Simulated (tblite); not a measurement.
Run report: C₄H₈F₂SSi, geometry relaxation (part 1 of 4)

The run: geometry relaxation of C₄H₈F₂SSi. Method and program: GFN2-xTB geometry optimisation, gas phase (tblite 0.8.0).

It belongs to a series of runs on one base structure; here: SiH2 inserted into a C-F bond.

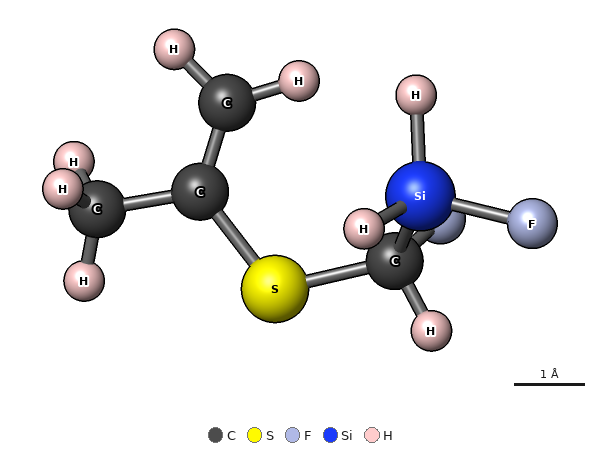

**Figure 1.** The structure as given in the input (ball-and-stick view, seen at a tilt). Bond lengths as drawn: C–C 1.34 to 1.52 Å, C–F 1.38 Å, C–H 1.09 to 1.14 Å, C–S 1.77 to 1.79 Å, C–Si 1.84 Å, F–Si 1.70 Å and H–Si 1.46 to 1.47 Å.

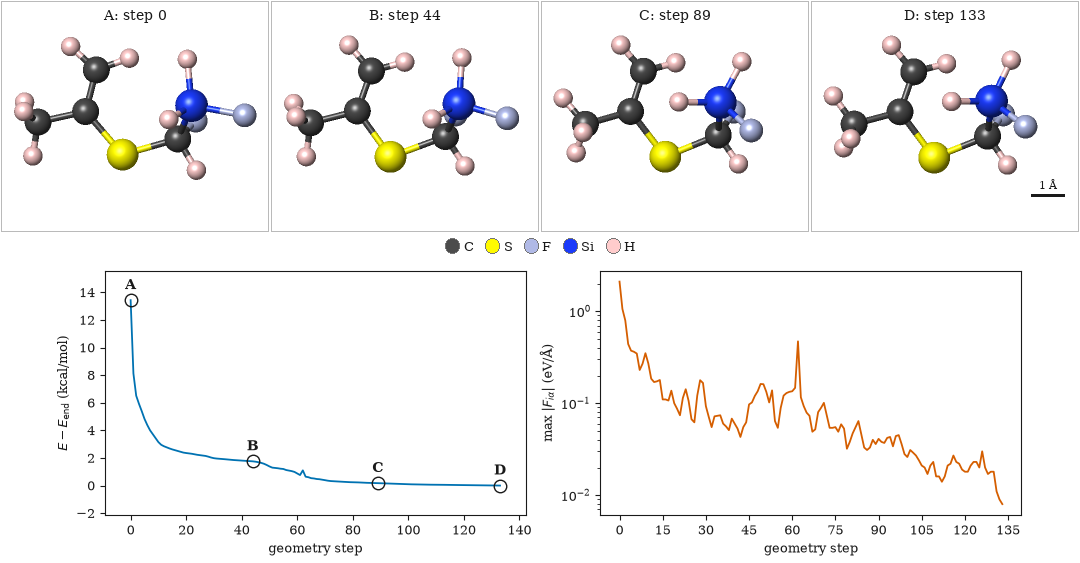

**Figure 2.** Frames of the relaxation (ball-and-stick view, seen at a tilt) above the curves, on which the letters mark them (steps are counted from 0).

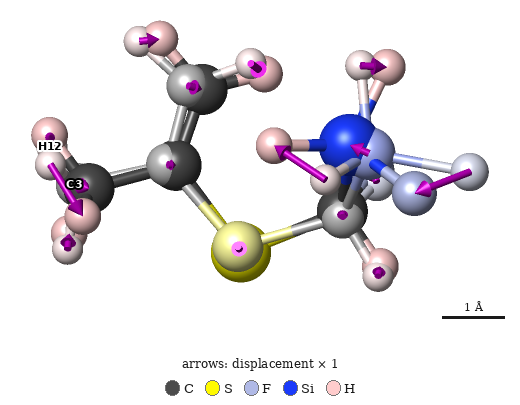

**Figure 3.** Start (faint) and end (solid) with the displacements as pink arrows, at true length (ball-and-stick view, seen at a tilt). The two geometries are laid on each other by the best rigid fit. After 133 geometry steps the energy has fallen by 13.4 kcal/mol. The largest force component goes from 2.1 to 0.008 eV/Å. The largest move after the best rigid fit is that of F8, 1.14 Å. Largest moves by element: F 1.14 Å, H 1.11 Å, C 0.36 Å, Si 0.34 Å, S 0.34 Å. Among the contacts that change: Si7–F8 1.703 → 1.609 Å, C5–Si7 1.844 → 1.926 Å, C5–H14 1.137 → 1.095 Å, S4–C5 1.787 → 1.817 Å. Among the angles that change: C2–S4–C5 115.1° → 104.3°, H15–Si7–H16 110.9° → 119.1°, C1–C2–C3 116.5° → 124.6°. (Atoms are counted from 1 in the order of the input.)

The input and output of the run follow.

The input
```
{"job": {"kind": "relax", "xc": "GFN2-xTB", "basis": "xTB"}, "charge": 0, "multiplicity": 1}
C      1.027600    -0.422900     1.171700
C      1.260500    -0.264000    -0.134900
C      2.711400    -0.108800    -0.551200
S      0.010900    -0.240400    -1.393800
C     -1.664400    -0.436300    -0.804200
F     -1.969300    -1.661200    -0.250800
Si    -2.284400     0.890400     0.315900
F     -3.976100     0.900800     0.122600
H      1.881600    -0.419300     1.844100
H      0.031000    -0.546500     1.598100
H      2.991100     0.908600    -0.210500
H      3.308700    -0.842900     0.009400
H      2.843400    -0.269900    -1.620200
H     -2.318100    -0.385100    -1.733300
H     -2.025200     0.681900     1.733000
H     -1.836400     2.224800    -0.107300
```

The first line tells a small driver script what to run in tblite; the rest is the geometry in Å.

Run as:
```bash
OMP_NUM_THREADS=1 python <driver script> task.json out
```

Log
```
step      E/eV     max force
  0    -737.13188    3.033
  1    -737.36223    1.217
  2    -737.43200    0.820
  3    -737.45752    0.455
  4    -737.48060    0.445
  5    -737.50510    0.457
  6    -737.52432    0.456
  7    -737.54089    0.331
  8    -737.55314    0.291
  9    -737.56554    0.383
 10    -737.57790    0.314
 11    -737.58630    0.199
 12    -737.59090    0.173
 13    -737.59440    0.184
 14    -737.59781    0.194
 15    -737.60081    0.134
 16    -737.60328    0.114
 17    -737.60574    0.143
 18    -737.60851    0.163
 19    -737.61082    0.105
 20    -737.61219    0.096
 21    -737.61320    0.079
 22    -737.61448    0.124
 23    -737.61615    0.151
 24    -737.61777    0.117
 25    -737.61893    0.093
 26    -737.61991    0.092
 27    -737.62134    0.130
 28    -737.62366    0.187
 29    -737.62639    0.181
 30    -737.62842    0.103
 31    -737.62953    0.072
 32    -737.63015    0.055
 33    -737.63082    0.084
 34    -737.63169    0.093
 35    -737.63262    0.081
 36    -737.63345    0.074
 37    -737.63414    0.058
 38    -737.63473    0.067
 39    -737.63529    0.075
 40    -737.63587    0.069
 41    -737.63644    0.072
 42    -737.63696    0.064
 43    -737.63752    0.066
 44    -737.63830    0.083
 45    -737.63945    0.127
 46    -737.64103    0.128
 47    -737.64308    0.148
 48    -737.64588    0.161
 49    -737.64980    0.220
 50    -737.65436    0.216
 51    -737.65802    0.163
 52    -737.65902    0.123
 53    -737.65998    0.164
 54    -737.66144    0.075
 55    -737.66232    0.058
 56    -737.66558    0.108
 57    -737.66730    0.141
 58    -737.66899    0.135
 59    -737.67155    0.140
 60    -737.67642    0.153
 61    -737.68136    0.168
 62    -737.66667    0.570
 63    -737.68650    0.132
 64    -737.68814    0.108
 65    -737.69119    0.095
 66    -737.69208    0.090
 67    -737.69379    0.064
 68    -737.69449    0.070
 69    -737.69587    0.101
 70    -737.69747    0.111
 71    -737.69907    0.118
 72    -737.70021    0.104
 73    -737.70082    0.072
 74    -737.70127    0.066
 75    -737.70168    0.057
 76    -737.70229    0.054
 77    -737.70278    0.067
 78    -737.70341    0.063
 79    -737.70375    0.036
 80    -737.70396    0.040
 81    -737.70417    0.050
 82    -737.70449    0.062
 83    -737.70496    0.074
 84    -737.70542    0.056
 85    -737.70574    0.036
 86    -737.70596    0.035
 87    -737.70618    0.034
 88    -737.70646    0.044
 89    -737.70679    0.046
 90    -737.70711    0.043
 91    -737.70740    0.046
 92    -737.70774    0.047
 93    -737.70820    0.048
 94    -737.70871    0.045
 95    -737.70909    0.037
 96    -737.70931    0.045
 97    -737.70950    0.045
 98    -737.70974    0.037
 99    -737.71002    0.034
100    -737.71027    0.031
101    -737.71049    0.034
102    -737.71070    0.039
103    -737.71095    0.038
104    -737.71119    0.028
105    -737.71136    0.026
106    -737.71146    0.023
107    -737.71155    0.020
108    -737.71166    0.022
109    -737.71181    0.023
110    -737.71193    0.022
111    -737.71201    0.019
112    -737.71205    0.016
113    -737.71209    0.018
114    -737.71215    0.024
115    -737.71226    0.030
116    -737.71241    0.032
117    -737.71258    0.028
118    -737.71272    0.030
119    -737.71283    0.028
120    -737.71292    0.025
121    -737.71306    0.023
122    -737.71326    0.026
123    -737.71347    0.027
124    -737.71366    0.026
125    -737.71378    0.021
126    -737.71385    0.035
127    -737.71395    0.022
128    -737.71403    0.019
129    -737.71412    0.021
130    -737.71419    0.020
131    -737.71429    0.013
132    -737.71435    0.011
133    -737.71438    0.009
```

Trajectory as extended XYZ (Å, eV, eV/Å), 50 of the 134 frames kept, from step=0 to step=133
```
16
Properties=species:S:1:pos:R:3:forces:R:3 step=0 energy=-737.13188
C     1.0276   -0.4229    1.1717   -0.3980   0.0420  -0.2710
C     1.2605   -0.2640   -0.1349   -0.0220  -0.3080   1.2960
C     2.7114   -0.1088   -0.5512   -0.5700   0.2070   0.2310
S     0.0109   -0.2404   -1.3938    0.9380  -0.1260  -0.9940
C    -1.6644   -0.4363   -0.8042   -1.0780  -0.6930  -0.8760
F    -1.9693   -1.6612   -0.2508    0.3950  -0.3200  -0.0330
Si   -2.2844    0.8904    0.3159   -2.1020   1.9010   1.0810
F    -3.9761    0.9008    0.1226    2.0060  -0.0630   0.2060
H     1.8816   -0.4193    1.8441   -0.4510  -0.0690  -0.0630
H     0.0310   -0.5465    1.5981    0.5490   0.0240  -0.1550
H     2.9911    0.9086   -0.2105    0.1810  -0.5640  -0.6050
H     3.3087   -0.8429    0.0094   -0.1550   0.3050  -0.3160
H     2.8434   -0.2699   -1.6202    0.0570   0.2860   0.1740
H    -2.3181   -0.3851   -1.7333    0.9490  -0.1260   0.5000
H    -2.0252    0.6819    1.7330   -0.1580  -0.1510  -0.1130
H    -1.8364    2.2248   -0.1073   -0.1420  -0.3440  -0.0610
16
Properties=species:S:1:pos:R:3:forces:R:3 step=3 energy=-737.45752
C     1.0160   -0.4227    1.1771   -0.2250  -0.0380   0.2420
C     1.2561   -0.2748   -0.1096   -0.0890  -0.0540  -0.2920
C     2.6882   -0.1076   -0.5451   -0.1600  -0.0270  -0.0030
S     0.0439   -0.2491   -1.4265    0.0210  -0.1640   0.0250
C    -1.6936   -0.4422   -0.8097    0.1740   0.1760   0.2220
F    -1.9495   -1.6751   -0.2545    0.2950   0.0050  -0.0910
Si   -2.3368    0.9454    0.3478    0.4410   0.0170   0.1110
F    -3.9173    0.9001    0.1301   -0.2280   0.0430   0.0230
H     1.8608   -0.4229    1.8449   -0.1400  -0.0440   0.1730
H     0.0411   -0.5476    1.5970   -0.1440  -0.0560   0.0970
H     3.0015    0.8910   -0.2376    0.1230  -0.0220  -0.2820
H     3.3023   -0.8296   -0.0048   -0.0170   0.0500  -0.1040
H     2.8419   -0.2556   -1.6103   -0.1310   0.1450   0.0130
H    -2.2866   -0.3936   -1.7304    0.2290  -0.1230  -0.1490
H    -2.0340    0.6745    1.7329   -0.1350  -0.0920   0.1580
H    -1.8417    2.2186   -0.1128   -0.0150   0.1860  -0.1400
16
Properties=species:S:1:pos:R:3:forces:R:3 step=5 energy=-737.50510
C     1.0022   -0.4235    1.1805   -0.2400  -0.0820   0.3400
C     1.2427   -0.2840   -0.1084    0.0920   0.0560  -0.1820
C     2.6711   -0.1098   -0.5457    0.0370   0.0680  -0.0400
S     0.0539   -0.2649   -1.4340   -0.1440  -0.0720   0.1450
C    -1.6857   -0.4297   -0.7935    0.2500  -0.1210  -0.3630
F    -1.9193   -1.6782   -0.2625    0.2110   0.1280   0.0340
Si   -2.3182    0.9608    0.3637   -0.1690  -0.0860  -0.1220
F    -3.9162    0.9038    0.1348    0.2850   0.0780   0.0990
H     1.8428   -0.4275    1.8596   -0.1960  -0.0120   0.0330
H     0.0270   -0.5533    1.6068   -0.0600  -0.0470   0.0070
H     3.0141    0.8855   -0.2678   -0.0320   0.0890  -0.0750
H     3.2990   -0.8222   -0.0172    0.0120  -0.0840  -0.0110
H     2.8301   -0.2400   -1.6072   -0.1910  -0.0260  -0.2080
H    -2.2589   -0.4057   -1.7415    0.2360   0.0150   0.2160
H    -2.0477    0.6648    1.7471   -0.0910  -0.0500   0.2050
H    -1.8444    2.2326   -0.1260   -0.0020   0.1470  -0.0780
16
Properties=species:S:1:pos:R:3:forces:R:3 step=8 energy=-737.55314
C     0.9693   -0.4305    1.1938    0.0180  -0.0200  -0.1270
C     1.2319   -0.2895   -0.0990    0.0900   0.1070   0.2060
C     2.6567   -0.1068   -0.5545    0.0620   0.0160  -0.0640
S     0.0605   -0.2895   -1.4329    0.2690   0.0990  -0.0490
C    -1.6466   -0.4228   -0.7986    0.0860  -0.0230   0.0750
F    -1.8598   -1.6722   -0.2644    0.0320  -0.0190   0.1800
Si   -2.2985    0.9710    0.3726    0.1330  -0.0570  -0.0440
F    -3.8911    0.9173    0.1505    0.0790   0.0420   0.0270
H     1.7986   -0.4342    1.8835   -0.0980   0.0140   0.0460
H    -0.0042   -0.5672    1.6202   -0.0930  -0.0540  -0.0910
H     3.0232    0.8897   -0.3107   -0.1490   0.0730   0.0960
H     3.2946   -0.8210   -0.0360   -0.0130  -0.0240  -0.0690
H     2.7908   -0.2264   -1.6249   -0.2170  -0.1510  -0.0760
H    -2.2060   -0.4172   -1.7412   -0.0860   0.0920  -0.0250
H    -2.0767    0.6497    1.7775   -0.0680   0.0650  -0.1790
H    -1.8504    2.2586   -0.1473   -0.0460  -0.1590   0.0940
16
Properties=species:S:1:pos:R:3:forces:R:3 step=11 energy=-737.58630
C     0.9456   -0.4396    1.1997    0.0530   0.0380  -0.0050
C     1.2410   -0.2760   -0.0803   -0.0640  -0.0390  -0.0790
C     2.6559   -0.1009   -0.5674   -0.1150  -0.0160   0.0700
S     0.0970   -0.2897   -1.4340    0.0720   0.0910  -0.0680
C    -1.6059   -0.4253   -0.8009   -0.0450   0.0390   0.1300
F    -1.8156   -1.6660   -0.2391    0.0340   0.0090   0.0300
Si   -2.2705    0.9632    0.3669    0.0990  -0.0090   0.0240
F    -3.8619    0.9327    0.1643   -0.0990  -0.0240  -0.0720
H     1.7558   -0.4365    1.9071    0.0120  -0.0040   0.1320
H    -0.0359   -0.5844    1.6110   -0.0140  -0.0350  -0.1800
H     3.0063    0.9036   -0.3240   -0.0090  -0.0690  -0.0410
H     3.2923   -0.8248   -0.0585    0.0530   0.0840  -0.1150
H     2.7316   -0.2412   -1.6476   -0.0720  -0.0120   0.1850
H    -2.1817   -0.4111   -1.7357   -0.0250  -0.0410   0.0260
H    -2.1036    0.6493    1.7750    0.0460   0.0200  -0.0740
H    -1.8581    2.2558   -0.1478    0.0750  -0.0320   0.0360
16
Properties=species:S:1:pos:R:3:forces:R:3 step=14 energy=-737.59781
C     0.9421   -0.4390    1.2018   -0.0360  -0.0090   0.0440
C     1.2377   -0.2766   -0.0776    0.0140  -0.0300   0.0300
C     2.6448   -0.1001   -0.5643    0.0390   0.0030   0.0010
S     0.1115   -0.2795   -1.4408   -0.1790   0.0420   0.0630
C    -1.5949   -0.4236   -0.7931    0.0370  -0.0140  -0.0860
F    -1.7949   -1.6628   -0.2268    0.0530   0.0150   0.0110
Si   -2.2588    0.9621    0.3665   -0.1430   0.0310  -0.0270
F    -3.8561    0.9349    0.1607    0.0570  -0.0260  -0.0640
H     1.7395   -0.4377    1.9281   -0.0570  -0.0010  -0.0070
H    -0.0480   -0.5946    1.5866   -0.0170  -0.0250  -0.0810
H     2.9996    0.9023   -0.3333    0.0070   0.0390  -0.0070
H     3.2986   -0.8179   -0.0776    0.0660  -0.0130   0.0310
H     2.7029   -0.2474   -1.6386   -0.0140   0.0080  -0.0580
H    -2.1746   -0.4144   -1.7280   -0.0050  -0.0530   0.0760
H    -2.1065    0.6505    1.7693    0.0740  -0.0140   0.0730
H    -1.8505    2.2527   -0.1444    0.1050   0.0460   0.0010
16
Properties=species:S:1:pos:R:3:forces:R:3 step=16 energy=-737.60328
C     0.9384   -0.4388    1.2046   -0.0580  -0.0370  -0.0370
C     1.2359   -0.2797   -0.0747    0.0620   0.0170   0.0520
C     2.6406   -0.0999   -0.5621    0.0840  -0.0010  -0.0650
S     0.1072   -0.2696   -1.4402    0.0000   0.0280   0.0670
C    -1.5872   -0.4222   -0.7914   -0.0640   0.0040   0.0320
F    -1.7793   -1.6601   -0.2190    0.0460  -0.0260   0.0300
Si   -2.2592    0.9633    0.3649   -0.0210   0.0580   0.0360
F    -3.8527    0.9338    0.1524   -0.0020  -0.0190  -0.0680
H     1.7268   -0.4384    1.9407   -0.0680  -0.0060  -0.0410
H    -0.0569   -0.6026    1.5658   -0.0700  -0.0240   0.0280
H     2.9966    0.9038   -0.3394   -0.0090   0.0460   0.0060
H     3.3076   -0.8139   -0.0867    0.0120  -0.0140   0.0650
H     2.6859   -0.2499   -1.6357    0.0230   0.0170  -0.1100
H    -2.1725   -0.4211   -1.7191   -0.0530  -0.0460  -0.0170
H    -2.1017    0.6504    1.7704    0.0480   0.0040   0.0050
H    -1.8372    2.2541   -0.1419    0.0700   0.0000   0.0170
16
Properties=species:S:1:pos:R:3:forces:R:3 step=19 energy=-737.61082
C     0.9251   -0.4445    1.2047   -0.0170  -0.0380  -0.0550
C     1.2422   -0.2808   -0.0686   -0.0130   0.0320  -0.0550
C     2.6453   -0.0993   -0.5673   -0.0270   0.0160  -0.0110
S     0.1031   -0.2508   -1.4303    0.1000   0.0240  -0.0210
C    -1.5878   -0.4208   -0.7835   -0.0570  -0.0140   0.0840
F    -1.7526   -1.6595   -0.2032   -0.0030  -0.0090   0.0420
Si   -2.2614    0.9715    0.3672    0.0960  -0.0170   0.0190
F    -3.8493    0.9298    0.1304   -0.0300   0.0230  -0.0340
H     1.7000   -0.4411    1.9527   -0.0400  -0.0370   0.0080
H    -0.0781   -0.6167    1.5410   -0.0230  -0.0050   0.0550
H     2.9912    0.9107   -0.3473    0.0080  -0.0260  -0.0350
H     3.3208   -0.8088   -0.0908   -0.0530   0.0490  -0.0130
H     2.6682   -0.2508   -1.6449    0.0880   0.0260   0.0270
H    -2.1779   -0.4372   -1.7081   -0.0290  -0.0310  -0.0100
H    -2.0880    0.6518    1.7718   -0.0130   0.0340  -0.0340
H    -1.8084    2.2555   -0.1353    0.0120  -0.0260   0.0320
```

Cost: the GFN2-xTB geometry optimisation behind this (16 atoms in its input) took 1.6 s of wall time on one thread of Arm Neoverse N1, with a peak memory of 0.18 GiB. The host was shared, so the time is rough.
